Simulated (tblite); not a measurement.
**C5H2F4NO: frequency calculation**

C5H2F4NO, multiplicity 2, computed with GFN2-xTB harmonic vibrations, gas phase (tblite 0.8.0).

It belongs to a series of runs on one base structure; here: H removed from sp3 C.

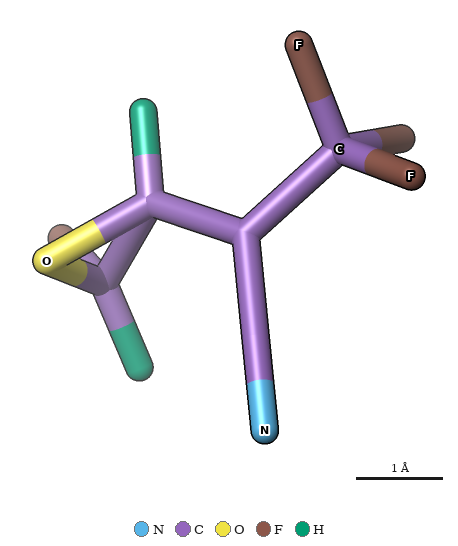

*The structure (stick view, seen at a tilt).*

Bond lengths as drawn: C–C 1.38 to 1.50 Å, C–F 1.33 to 1.35 Å, C–H 1.09 Å, C–N 1.16 Å and C–O 1.35 to 1.41 Å.

### Input file
```
{"job": {"kind": "ir", "xc": "GFN2-xTB", "basis": "xTB"}, "charge": 0, "multiplicity": 2}
N     -0.566191     2.565686    -1.088183
C     -0.565930     1.508689    -0.622398
C     -0.548202     0.244163    -0.076678
C      0.425634    -0.171702     0.917287
O      1.042816     0.807250     1.725681
C      1.862031     0.239999     0.810679
F      2.779820    -0.623664     1.267534
C     -1.502175    -0.794324    -0.587643
F     -2.040341    -1.510837     0.410757
F     -2.502042    -0.284080    -1.298547
F     -0.869543    -1.685986    -1.379353
H      0.237407    -1.124579     1.407102
H      2.242329     0.829873    -0.018334
```

The first line tells a small driver script what to run in tblite; the rest is the geometry in Å.

Run on 1 CPU thread, shared host.

Launch command:
```bash
OMP_NUM_THREADS=1 python <driver script> task.json out
```

### What the program printed
```
mode    cm-1     km/mol
  1      13.9      0.45
  2      49.2      0.36
  3      95.5      8.45
  4     110.7      4.50
  5     128.9      5.70
  6     234.5      1.98
  7     292.0     13.59
  8     322.7      2.95
  9     346.0      5.55
 10     372.4      6.65
 11     449.4     12.07
 12     455.4      8.92
 13     510.8      8.97
 14     526.9     27.25
 15     600.6      4.40
 16     651.0     29.06
 17     764.4      2.21
 18     876.4     46.34
 19     948.3     18.89
 20     984.1     40.37
 21     990.5    170.98
 22    1010.4    254.38
 23    1044.5     52.51
 24    1088.4    439.81
 25    1116.0     16.04
 26    1215.9    179.24
 27    1236.4      1.56
 28    1286.7     62.02
 29    1334.2      9.95
 30    1396.1    138.93
 31    2245.6     31.87
 32    3011.6      3.29
 33    3027.2      9.86
```

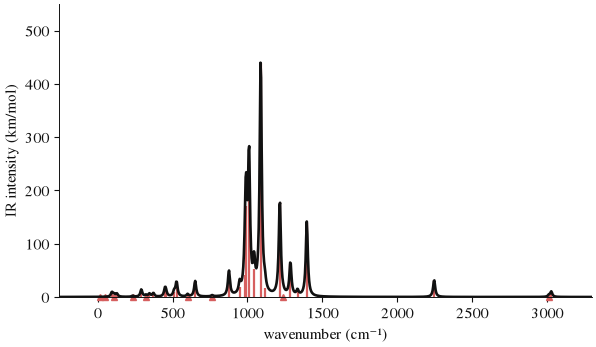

*Harmonic infrared spectrum, unscaled: sticks (degenerate modes added up, dark ones marked on the axis) with a Lorentzian envelope of 16 cm⁻¹ full width, scaled to the tallest stick.*

33 modes from 14 to 3027 cm⁻¹, none imaginary. The strongest line is at 1088 cm⁻¹ (440 km/mol).

### Summary

| quantity | value |
| --- | --- |
| outcome | converged |
| total energy | −1021.0052 eV |
| zero-point energy | 41.0810 kcal/mol |
| wall time | 0.69 s |
| peak memory | 0.18 GiB |

Hardware used: one thread of Arm Neoverse N1. The machine was shared with other jobs.
